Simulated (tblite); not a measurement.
# C₅H₁₆NPSi: geometry relaxation (part 4 of 4)

C₅H₁₆NPSi; GFN2-xTB geometry optimisation, gas phase (tblite 0.8.0). It belongs to a series of runs on one base structure; here: H on N replaced by tBu.

Geometry of the input (Å):
```
C  0.8565  -1.5021  0.3158
N  0.3926  -0.1599  0.6423
Si 1.6253  0.9647  0.0475
P  3.4055  -0.0032  -0.7989
C  -0.9552  0.1166  0.2694
C  -1.9332  -0.8363  0.9308
C  -1.2004  -0.0891  -1.2416
C  -1.3907  1.5203  0.6836
H  0.3443  -2.2873  0.9290
H  1.9290  -1.5155  0.5701
H  0.7514  -1.7263  -0.7694
H  0.9801  1.6757  -1.1015
H  1.9683  1.9971  1.0571
H  4.4422  1.0175  -0.9539
H  3.8484  -1.1458  -0.0377
H  -1.8661  -0.7107  2.0594
H  -1.7849  -1.8750  0.6078
H  -2.9449  -0.5236  0.5726
H  -1.0926  -1.1687  -1.4389
H  -2.2830  0.1546  -1.4133
H  -0.5625  0.5524  -1.8579
H  -0.7268  1.9214  1.4852
H  -1.3918  2.2257  -0.1734
H  -2.4233  1.4174  1.1239
```

Trajectory as extended XYZ, continued
```
24
Properties=species:S:1:pos:R:3:forces:R:3 step=115 energy=-709.29337
C     0.7733   -1.6517    0.1738    0.0030  -0.0010  -0.0010
N     0.4346   -0.2438    0.1587    0.0020  -0.0030   0.0120
Si    1.6168    0.9553   -0.1688    0.0000  -0.0050  -0.0150
P     3.5712   -0.0859   -0.5166    0.0040   0.0120   0.0000
C    -0.9952    0.0679    0.1262   -0.0020  -0.0030  -0.0050
C    -1.7870   -0.8817    1.0345    0.0000  -0.0030   0.0020
C    -1.5187   -0.0427   -1.3120   -0.0030   0.0010   0.0000
C    -1.2286    1.4898    0.6354    0.0030   0.0010  -0.0070
H     0.5746   -2.0952    1.1530   -0.0110  -0.0020  -0.0070
H     1.8368   -1.7708   -0.0358   -0.0020  -0.0060  -0.0070
H     0.2197   -2.2098   -0.5849    0.0040   0.0010  -0.0040
H     1.3879    1.7394   -1.3986    0.0020  -0.0090   0.0060
H     1.7333    1.9011    0.9537    0.0010   0.0110   0.0160
H     4.2814    1.0922   -0.6069   -0.0050  -0.0010   0.0030
H     3.8797   -0.2344    0.8203    0.0040  -0.0020   0.0010
H    -1.3675   -0.8832    2.0372    0.0020   0.0070   0.0090
H    -1.7917   -1.8977    0.6516    0.0040  -0.0100   0.0000
H    -2.8180   -0.5427    1.0956   -0.0080  -0.0070   0.0040
H    -1.3905   -1.0525   -1.6943    0.0010   0.0070   0.0030
H    -2.5759    0.2067   -1.3509    0.0000  -0.0020  -0.0030
H    -0.9714    0.6409   -1.9559   -0.0090  -0.0010   0.0040
H    -0.8086    1.6038    1.6300    0.0000   0.0060   0.0020
H    -0.7723    2.2227   -0.0206    0.0100   0.0020  -0.0120
H    -2.2958    1.6920    0.6831   -0.0010   0.0060   0.0000
24
Properties=species:S:1:pos:R:3:forces:R:3 step=120 energy=-709.29373
C     0.7726   -1.6529    0.1690   -0.0070   0.0050  -0.0040
N     0.4343   -0.2443    0.1629   -0.0030   0.0020  -0.0100
Si    1.6157    0.9551   -0.1694    0.0020   0.0000   0.0170
P     3.5720   -0.0829   -0.5117    0.0090  -0.0090   0.0030
C    -0.9961    0.0680    0.1284    0.0030  -0.0010   0.0080
C    -1.7858   -0.8824    1.0382    0.0000  -0.0010   0.0020
C    -1.5208   -0.0422   -1.3093    0.0040  -0.0030   0.0030
C    -1.2276    1.4919    0.6328    0.0020  -0.0020   0.0050
H     0.5731   -2.1021    1.1453   -0.0050   0.0000  -0.0040
H     1.8356   -1.7725   -0.0428    0.0040   0.0020   0.0020
H     0.2193   -2.2070   -0.5928   -0.0040   0.0060  -0.0060
H     1.3930    1.7309   -1.4048   -0.0060   0.0020  -0.0040
H     1.7289    1.9095    0.9484   -0.0040  -0.0140  -0.0050
H     4.2810    1.0956   -0.5951    0.0020   0.0080   0.0040
H     3.8791   -0.2393    0.8249   -0.0030   0.0040  -0.0040
H    -1.3654   -0.8831    2.0412    0.0020   0.0080  -0.0070
H    -1.7860   -1.8983    0.6541   -0.0050   0.0000   0.0110
H    -2.8185   -0.5480    1.1015    0.0060  -0.0030  -0.0050
H    -1.3902   -1.0508   -1.6925   -0.0030  -0.0080  -0.0060
H    -2.5784    0.2058   -1.3483    0.0010  -0.0070   0.0050
H    -0.9756    0.6432   -1.9526    0.0000   0.0030  -0.0030
H    -0.8081    1.6079    1.6276    0.0020   0.0130  -0.0050
H    -0.7689    2.2208   -0.0271   -0.0030  -0.0070   0.0100
H    -2.2946    1.6967    0.6800    0.0060   0.0020  -0.0050
24
Properties=species:S:1:pos:R:3:forces:R:3 step=124 energy=-709.29396
C     0.7718   -1.6534    0.1649   -0.0020   0.0010  -0.0060
N     0.4340   -0.2450    0.1631   -0.0010   0.0020  -0.0020
Si    1.6160    0.9539   -0.1678    0.0010  -0.0020  -0.0130
P     3.5743   -0.0819   -0.5095   -0.0020   0.0070   0.0050
C    -0.9961    0.0675    0.1294   -0.0020  -0.0010  -0.0080
C    -1.7839   -0.8823    1.0414    0.0020   0.0040   0.0000
C    -1.5218   -0.0434   -1.3082   -0.0040  -0.0010  -0.0030
C    -1.2267    1.4926    0.6312    0.0030   0.0000  -0.0050
H     0.5680   -2.1073    1.1381    0.0010   0.0010  -0.0020
H     1.8357   -1.7711   -0.0436    0.0010  -0.0060   0.0040
H     0.2213   -2.2037   -0.6015   -0.0040   0.0010  -0.0100
H     1.3912    1.7265   -1.4053    0.0010   0.0030   0.0010
H     1.7255    1.9099    0.9475    0.0020  -0.0060   0.0080
H     4.2808    1.0991   -0.5874    0.0010  -0.0010   0.0040
H     3.8770   -0.2407    0.8277    0.0020   0.0020   0.0000
H    -1.3582   -0.8805    2.0417   -0.0040  -0.0020   0.0070
H    -1.7865   -1.8987    0.6585    0.0050  -0.0010   0.0080
H    -2.8165   -0.5491    1.1088    0.0020   0.0110  -0.0060
H    -1.3920   -1.0516   -1.6935    0.0050   0.0020   0.0040
H    -2.5798    0.2033   -1.3460   -0.0030  -0.0040   0.0090
H    -0.9791    0.6440   -1.9518    0.0010  -0.0060   0.0020
H    -0.8097    1.6130    1.6265   -0.0050  -0.0030   0.0030
H    -0.7637    2.2181   -0.0285    0.0000   0.0050  -0.0060
H    -2.2932    1.7008    0.6722    0.0020  -0.0040   0.0050
24
Properties=species:S:1:pos:R:3:forces:R:3 step=128 energy=-709.29416
C     0.7705   -1.6539    0.1591    0.0060  -0.0090   0.0000
N     0.4339   -0.2453    0.1591    0.0080  -0.0060  -0.0010
Si    1.6155    0.9534   -0.1729    0.0000   0.0010   0.0080
P     3.5767   -0.0786   -0.5043    0.0000  -0.0030  -0.0040
C    -0.9960    0.0670    0.1288    0.0070   0.0010   0.0090
C    -1.7809   -0.8822    1.0441    0.0000   0.0030   0.0030
C    -1.5254   -0.0439   -1.3074    0.0020  -0.0020   0.0090
C    -1.2241    1.4930    0.6297   -0.0030   0.0020   0.0000
H     0.5639   -2.1092    1.1311   -0.0070   0.0020  -0.0050
H     1.8355   -1.7728   -0.0436   -0.0040   0.0000  -0.0110
H     0.2215   -2.2023   -0.6105    0.0080   0.0040   0.0000
H     1.3939    1.7231   -1.4124   -0.0010   0.0070  -0.0030
H     1.7221    1.9099    0.9429    0.0000  -0.0060  -0.0010
H     4.2808    1.1042   -0.5707    0.0050   0.0010   0.0020
H     3.8697   -0.2437    0.8339    0.0030   0.0020   0.0060
H    -1.3541   -0.8779    2.0442   -0.0070   0.0090   0.0030
H    -1.7816   -1.9003    0.6656    0.0000   0.0070  -0.0030
H    -2.8139   -0.5501    1.1109    0.0030   0.0070  -0.0010
H    -1.3941   -1.0514   -1.6938   -0.0010  -0.0020   0.0030
H    -2.5839    0.2010   -1.3403    0.0000  -0.0040  -0.0050
H    -0.9841    0.6447   -1.9509   -0.0090  -0.0030  -0.0020
H    -0.8054    1.6158    1.6241    0.0000  -0.0110  -0.0040
H    -0.7621    2.2172   -0.0326   -0.0050   0.0020  -0.0010
H    -2.2901    1.7019    0.6739   -0.0040  -0.0020  -0.0010
24
Properties=species:S:1:pos:R:3:forces:R:3 step=132 energy=-709.29438
C     0.7699   -1.6559    0.1527   -0.0060   0.0150  -0.0030
N     0.4354   -0.2468    0.1591   -0.0050   0.0100   0.0010
Si    1.6160    0.9526   -0.1723   -0.0010   0.0070  -0.0050
P     3.5787   -0.0770   -0.5013    0.0100   0.0000  -0.0010
C    -0.9943    0.0668    0.1303   -0.0010   0.0010  -0.0060
C    -1.7789   -0.8795    1.0485   -0.0010   0.0070   0.0020
C    -1.5260   -0.0466   -1.3045   -0.0010  -0.0040  -0.0090
C    -1.2237    1.4941    0.6270    0.0010  -0.0060   0.0010
H     0.5578   -2.1141    1.1218    0.0010  -0.0120  -0.0050
H     1.8349   -1.7748   -0.0479    0.0070  -0.0040  -0.0040
H     0.2226   -2.1975   -0.6224    0.0020  -0.0120   0.0000
H     1.3918    1.7231   -1.4122    0.0090  -0.0010   0.0130
H     1.7198    1.9052    0.9461    0.0020   0.0060   0.0020
H     4.2821    1.1067   -0.5653    0.0010  -0.0030  -0.0010
H     3.8714   -0.2425    0.8373   -0.0040   0.0010   0.0000
H    -1.3529   -0.8724    2.0487    0.0010   0.0060   0.0070
H    -1.7804   -1.8986    0.6728   -0.0030   0.0050  -0.0030
H    -2.8110   -0.5451    1.1142   -0.0080   0.0000   0.0000
H    -1.3924   -1.0532   -1.6919   -0.0020  -0.0130   0.0060
H    -2.5852    0.1950   -1.3371   -0.0020  -0.0030   0.0030
H    -0.9884    0.6429   -1.9498   -0.0020   0.0050  -0.0040
H    -0.8096    1.6171    1.6229    0.0100   0.0020   0.0040
H    -0.7595    2.2170   -0.0352   -0.0030   0.0000   0.0050
H    -2.2898    1.7034    0.6668   -0.0040  -0.0050  -0.0030
24
Properties=species:S:1:pos:R:3:forces:R:3 step=137 energy=-709.29459
C     0.7694   -1.6562    0.1455    0.0010  -0.0090  -0.0020
N     0.4362   -0.2466    0.1577    0.0000  -0.0090  -0.0050
Si    1.6175    0.9527   -0.1734    0.0000  -0.0050   0.0130
P     3.5829   -0.0745   -0.4973   -0.0030  -0.0020   0.0030
C    -0.9934    0.0671    0.1300    0.0010  -0.0010   0.0050
C    -1.7773   -0.8759    1.0521   -0.0040  -0.0020  -0.0010
C    -1.5287   -0.0497   -1.3034   -0.0010   0.0000   0.0060
C    -1.2226    1.4943    0.6256    0.0020   0.0040  -0.0020
H     0.5530   -2.1202    1.1111    0.0070   0.0020  -0.0020
H     1.8350   -1.7771   -0.0525   -0.0030   0.0090   0.0010
H     0.2245   -2.1960   -0.6329    0.0000   0.0050  -0.0030
H     1.3956    1.7214   -1.4136    0.0060   0.0090   0.0000
H     1.7183    1.9053    0.9458    0.0020   0.0030  -0.0040
H     4.2843    1.1106   -0.5535    0.0050   0.0000  -0.0020
H     3.8686   -0.2440    0.8423   -0.0020   0.0010  -0.0010
H    -1.3525   -0.8646    2.0531    0.0000   0.0040  -0.0080
H    -1.7776   -1.8956    0.6788   -0.0040  -0.0040   0.0040
H    -2.8101   -0.5422    1.1149   -0.0010  -0.0020   0.0040
H    -1.3938   -1.0572   -1.6885    0.0000   0.0040  -0.0010
H    -2.5888    0.1887   -1.3312   -0.0030  -0.0050  -0.0040
H    -0.9963    0.6421   -1.9507   -0.0010  -0.0100  -0.0040
H    -0.8061    1.6186    1.6206   -0.0030   0.0010  -0.0030
H    -0.7604    2.2171   -0.0378    0.0020   0.0070  -0.0020
H    -2.2892    1.7017    0.6654    0.0010   0.0010   0.0080
24
Properties=species:S:1:pos:R:3:forces:R:3 step=141 energy=-709.29472
C     0.7686   -1.6576    0.1393    0.0020   0.0090   0.0010
N     0.4363   -0.2478    0.1561   -0.0050   0.0060  -0.0010
Si    1.6184    0.9517   -0.1726   -0.0040   0.0040   0.0010
P     3.5855   -0.0734   -0.4937   -0.0080  -0.0060   0.0010
C    -0.9932    0.0673    0.1305   -0.0060  -0.0020  -0.0040
C    -1.7772   -0.8737    1.0545    0.0020  -0.0020   0.0020
C    -1.5307   -0.0522   -1.3017   -0.0020  -0.0020  -0.0050
C    -1.2219    1.4953    0.6242    0.0000  -0.0020   0.0000
H     0.5518   -2.1243    1.1033    0.0020  -0.0030   0.0000
H     1.8345   -1.7759   -0.0572    0.0040  -0.0040  -0.0050
H     0.2246   -2.1942   -0.6419    0.0030   0.0020   0.0000
H     1.4004    1.7224   -1.4128    0.0020   0.0010   0.0030
H     1.7171    1.9065    0.9447    0.0020  -0.0020   0.0020
H     4.2874    1.1115   -0.5473    0.0010   0.0010  -0.0010
H     3.8668   -0.2433    0.8465    0.0030  -0.0020   0.0050
H    -1.3507   -0.8597    2.0545    0.0020  -0.0030   0.0040
H    -1.7784   -1.8944    0.6837   -0.0010  -0.0020   0.0030
H    -2.8100   -0.5400    1.1188    0.0030   0.0000  -0.0010
H    -1.3940   -1.0600   -1.6854   -0.0020  -0.0020  -0.0020
H    -2.5916    0.1830   -1.3287    0.0000   0.0000  -0.0020
H    -1.0007    0.6389   -1.9516    0.0000  -0.0020  -0.0030
H    -0.8068    1.6201    1.6196    0.0030   0.0020   0.0020
H    -0.7591    2.2182   -0.0388   -0.0030   0.0010  -0.0030
H    -2.2888    1.7015    0.6639    0.0020   0.0080   0.0020
```

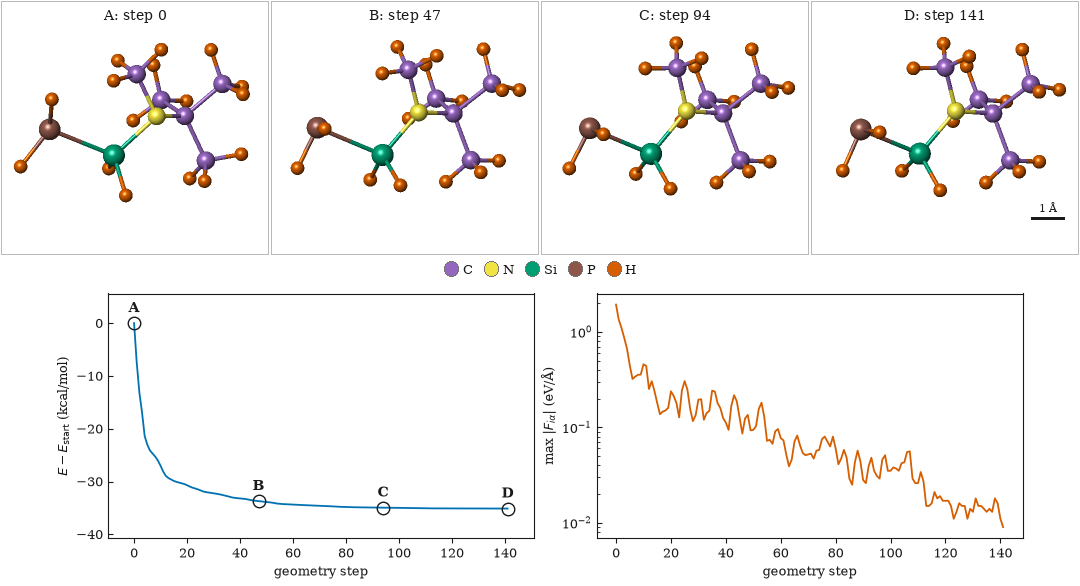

Fig. 1: Frames of the relaxation (ball-and-stick view, seen at a tilt) above the curves, on which the letters mark them (steps are counted from 0).

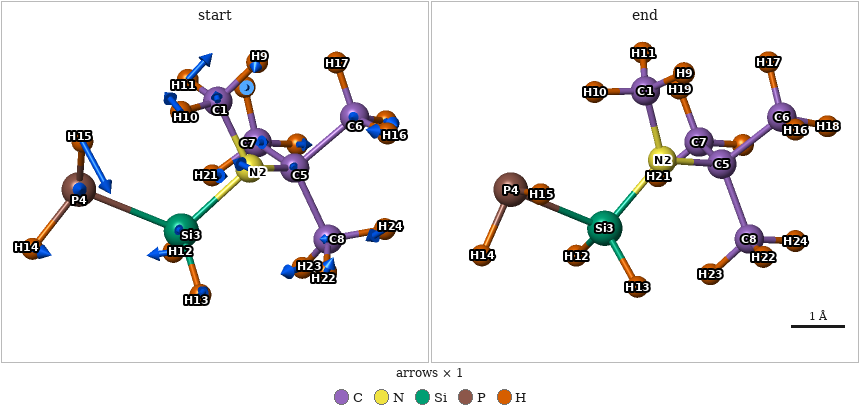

Fig. 2: Before (left) and after (right) the relaxation, at one scale (ball-and-stick view, seen at a tilt). The blue arrows give the displacements, at true length. The largest move after the best rigid fit is that of H15, 1.25 Å. By element the largest moves are H 1.25 Å, N 0.50 Å, P 0.36 Å, C 0.34 Å, Si 0.21 Å. Among the contacts that change: P4–H14 1.463 → 1.378 Å, P4–H15 1.443 → 1.380 Å, N2–Si3 1.771 → 1.716 Å, C6–H16 1.138 → 1.087 Å. Among the angles that change: H14–P4–H15 113.0° → 92.3°, Si3–P4–H15 113.2° → 95.5°, C1–N2–Si3 106.7° → 121.3°. Over 141 geometry steps the energy falls by 35.1 kcal/mol. Largest force component: 1.9 eV/Å at the start, 0.009 eV/Å at the end. (Atoms are counted from 1 in the order of the input.)

Results in brief

| quantity | value |
| --- | --- |
| outcome | converged |
| total energy | −709.2947 eV |
| hardware | 1 CPU thread, shared host |
| wall time | 1.2 s |
| peak memory | 0.18 GiB |

Hardware: one thread of Arm Neoverse V2. The machine was shared with other jobs.
